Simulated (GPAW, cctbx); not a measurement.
# Bonding in MgAgBr3 as X-rays see it

Question: by how much does bonding change the X-ray structure factors of MgAgBr3, how firmly does DFT give the change, and what does a routine refinement make of it?

The start was made by putting kin elements into a known structure type; the compound need not exist, or be stable, in this form. All numbers below are calculated.

## 1. Relax the structure

The density hangs on the geometry, so cell and atoms are relaxed first, with the symmetry held. The cutoff is set higher than for the density because stress converges slowly with plane waves.

Settings: GPAW 26.7.0, PBE, 570 eV, 3×3×3 k-points, Fermi–Dirac width 0.05 eV, BFGS to 0.03 eV/Å.

```text
cell
1.0
     0.000000000    0.000000000    5.751000000
     7.022000000    0.000000000    0.000000000
    -3.511000000    6.081230385    0.000000000
Ag Br Mg
2 6 2
Direct
0.250000000 0.666666667 0.333333333
0.750000000 0.333333333 0.666666667
0.750000000 0.309299991 0.154649996
0.250000000 0.154649995 0.845350004
0.750000000 0.845350004 0.690700009
0.250000000 0.690700009 0.845350004
0.750000000 0.845350004 0.154649996
0.250000000 0.154649996 0.309299991
0.500000000 0.000000000 0.000000000
0.000000000 0.000000000 0.000000000
```

```console
$ OMP_NUM_THREADS=1 mpirun -n 4 gpaw python run.py > gpaw.log
```

```text
BFGS:    0      -22.709583        3.671880
BFGS:    1      -23.880581        2.702792
BFGS:    2      -25.584591        0.999190
BFGS:    3      -25.702645        0.754797
...
BFGS:   16      -26.114491        0.171020
BFGS:   17      -26.128601        0.080280
BFGS:   18      -26.133114        0.020509
cell  6.5453 7.1420 7.1420  120.00 90.00 90.00
volume 289.136 A^3, largest force 0.018 eV/A, largest stress 0.11 GPa
```

The cell moved far, while the k-mesh and basis were chosen for the start, so the final shape may be somewhat biased.

After 18 steps the volume has changed by +17.7 % and the energy by -3.424 eV; the largest stress left is 0.11 GPa. It took 5.3 min on 4 cores of Intel(R) Xeon(R) Platinum 8488C (Sapphire Rapids) (shared host), peak memory 1.8 GiB.

Relaxed structure: P6_3/mmc (no. 194), a = 7.1420 Å, b = 7.1420 Å, c = 6.5453 Å, α = 90.00°, β = 90.00°, γ = 120.00°.

```csv
atom,mult.,x,y,z
Ag1,2,2/3,1/3,1/4
Br1,6,0.3374,0.1687,3/4
Mg1,2,0,0,1/2
```

## 2. The all-electron density

X-rays see the whole electron density, so the PAW density is rebuilt with its core regions. Subtracting spherical free atoms from the same code cancels the cores and leaves the deformation density Δρ, the part due to bonding.

Settings: PBE, 450 eV, 3×3×3 k-points, Fermi–Dirac width 0.05 eV; primitive cell of 10 atoms.

```console
$ OMP_NUM_THREADS=1 mpirun -n 4 gpaw python run.py > gpaw.log
```

```text
|iter:   1|       0s |  -27.475885 | -0.17 |       |
|iter:   2|       1s |  -27.237098 | -1.67 | -1.32 |
|iter:   3|       2s |  -26.403360 | -1.18 | -1.36 |
...
|iter:   8|       8s |  -26.060468c| -5.98 | -3.93 |
|iter:   9|       9s |  -26.060469c| -7.08 | -4.55c|
|iter:  10|      10s |  -26.060469c| -7.98c| -4.97c|
```

```text
grid (70, 70, 70)  electrons 328.000  moved by bonding 1.769 e
deformation density beyond 0.5 A of the nuclei: max 0.077, min -0.054 e/A^3
atom        x       y       z   Voronoi charge  moment
Ag1    0.2500  0.6667  0.3333      0.435       0.00
Ag2    0.7500  0.3333  0.6667      0.435       0.00
Br3    0.7500  0.3374  0.1687     -0.241       0.00
Br4    0.2500  0.1687  0.8313     -0.241       0.00
Br5    0.7500  0.8313  0.6626     -0.241       0.00
Br6    0.2500  0.6626  0.8313     -0.241       0.00
Br7    0.7500  0.8313  0.1687     -0.241       0.00
Br8    0.2500  0.1687  0.3374     -0.241       0.00
Mg9    0.5000  0.0000  0.0000      0.289       0.00
Mg10   0.0000  0.0000  0.0000      0.289       0.00
mean inner potential of superposed free atoms 11.515 V
total magnetic moment 0.000 muB
```

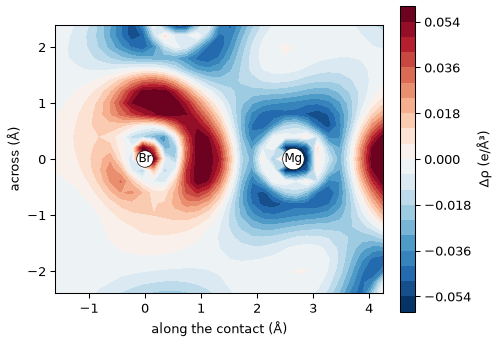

Deformation density in a plane through the shortest contact of the Br atom at the origin; red gains electrons, blue loses them.

Br gains most (-0.24 e) and Ag loses most (+0.43 e); Br is the most electronegative element, but the order of the others doesn't follow electronegativity. Such charges fall far short of formal ones, since overlapping free atoms already put density on their neighbours. Along the shortest contact from the Br atom at the map's origin, Br–Mg at 2.65 Å, Δρ is +0.05 e/Å³ at the midpoint and highest, +0.08, 1.05 Å from Br (points within 0.5 Å of a nucleus left out): little piles up between the atoms. At the midpoints of other shortest contacts it is -0.02 (Mg–Mg, 3.27 Å) e/Å³. Point values carry grid noise of about 0.01 e/Å³. The run needed 10 iterations, 21 s.

## 3. Structure factors

The Fourier components of Δρ, added to those of the free atoms, give the static X-ray structure factors; the Mott–Bethe relation turns them into the Fourier components V of the potential that fast electrons feel.

```text
static structure factors of the conventional cell: F in electrons, V (Mott-Bethe) in volts
   h  k  l      d  |F| table  |F| free   |F| DFT   change   |V| free  |V| DFT  change %
   1  0  0  6.1852     7.207     7.260     7.477    0.216     1.013    0.882    -12.9
   1  0  1  4.4955    18.149    18.132    17.624   -0.508     0.278    0.441     58.5
   1  1  0  3.5710    41.776    41.730    41.011   -0.719     1.288    1.433     11.3
   0  0  2  3.2726   242.829   242.763   243.616    0.852     6.322    6.177     -2.3
   2  0  0  3.0926   110.379   110.343   110.659    0.316     2.667    2.619     -1.8
   1  0  2  2.8927    31.605    31.532    31.185   -0.346     1.000    1.046      4.6
   2  0  1  2.7962   217.406   217.386   217.744    0.358     5.673    5.628     -0.8
   1  1  2  2.4127     3.397     3.237     3.375    0.138     0.289    0.302      4.4
   2  1  0  2.3378    11.652    11.716    11.490   -0.227     0.555    0.574      3.5
   2  0  2  2.2477   133.931   133.873   133.830   -0.044     3.369    3.372      0.1
   2  1  1  2.2016    19.975    19.830    19.857    0.027     0.350    0.348     -0.6
   3  0  0  2.0617    35.614    35.423    35.570    0.147     0.841    0.831     -1.2
   1  0  3  2.0575    15.414    15.287    15.470    0.183     0.249    0.237     -4.9
   3  0  1  1.9665     7.755     7.756     7.554   -0.202     0.177    0.190      7.0
```

The largest X-ray change is +0.85 e on 002, 0.4 % of |F|. For electrons V goes as (Z − F)/g², so a change of F counts against Z − F, which is small at low angle and wherever the atoms' terms cancel: |V| of 101 moves by +58.5 % (0.28 to 0.44 V) against -2.8 % in |F|. The tabulated Hartree–Fock atoms differ from the free DFT atoms by up to 0.19 e, so the choice of reference atom matters too.

## 4. Which functional?

The same geometry is run with other functionals, to see whether the bonding signal is larger than the spread between approximations. Free atoms are LDA for LDA and PBE otherwise; meta-GGAs and hybrids keep PBE cores. Any other changed setting is in the row's label.

```csv
run,ΔF 002 (e),ΔF 110 (e),ΔF 101 (e),q(Br) (e),moved (e),time
PBE,+0.852,-0.719,-0.508,-0.241,1.769,21 s
LDA,+0.714,-0.699,-0.479,-0.226,1.619,20 s
r2SCAN,+0.997,-0.776,-0.548,-0.273,2.059,56 s
```

At the base's settings ΔF(002) spans +0.714 to +0.997 e, a spread of 33 % of the PBE value; over the three listed reflections the spread is at most 33 %, so the sign holds and the size hangs on the functional. Times are from shared hosts.

## 5. Refining ordinary atoms against data with bonding

Routine crystallography fits spherical atoms. To see the bias, intensities are simulated from tabulated atoms plus the DFT change ΔF, so that bonding alone can misfit (12710 reflections of the full sphere, merged to the counts below, to 0.45 Å, 0.5 % proportional noise plus counting noise, assumed isotropic U as listed, Δρ smeared by the mean U) and refined with cctbx over different ranges.

| range | data | R1 | GooF | U Ag1 (true 0.006) | U Br1 (true 0.0067) | U Mg1 (true 0.0094) | largest shift (Å) | Δρ max, min (e/Å³) |
| --- | --- | --- | --- | --- | --- | --- | --- | --- |
| all data | 664 | 0.0045 | 1.03 | 0.0060 | 0.0067 | 0.0094 | 0.0001 | 0.26, -0.26 |
| low resolution, d > 0.84 | 121 | 0.0031 | 1.25 | 0.0060 | 0.0067 | 0.0093 | 0.0001 | 0.21, -0.10 |
| high order, d < 0.75 | 501 | 0.0055 | 0.98 | 0.0060 | 0.0067 | 0.0094 | 0.0001 | 0.22, -0.23 |
| occupancies free, d > 0.7 | 193 | 0.0032 | 1.15 | 0.0060 | 0.0067 | 0.0092 | 0.0000 | 0.22, -0.12 |

With all data GooF is 1.03, so at this noise the bonding hardly shows; the top residual peak lies 1.88 Å from Br and 1.88 Å from Br. No U is off by more than 3 s.u. at low resolution. With Ag1 held at 1 and the scale free, the other occupancies refine to Br1 1.000(0.001) and Mg1 0.997(0.003), within three s.u. of full.

## 6. Answer

Bonding moves 1.77 e in the primitive cell of MgAgBr3 and changes the structure factors of the conventional cell in the table above by at most 0.85 e (002, 0.4 %), and among reflections above 2 % of the strongest by up to 3.0 % (100). The shortest bond, Br–Mg, has Δρ = +0.05 e/Å³ at its midpoint. At the base's settings ΔF(002) spans +0.714 to +0.997 e, a spread of 33 % of the PBE value; over the three listed reflections the spread is at most 33 %, so the sign holds and the size hangs on the functional. With all data GooF is 1.03, so at this noise the bonding hardly shows. Limits: static density, frozen cores, no spin–orbit coupling.

[Outputs are excerpts: Python notices, other lines and further rows are left out; steps that failed or that the build refused (PBEsol, TPSS) are not shown.]

[Logs are printed without paths, hosts, clocks, repeated set-up lines and the standing remarks that a program may print on its own settings, such as how far it seeks lower states.]
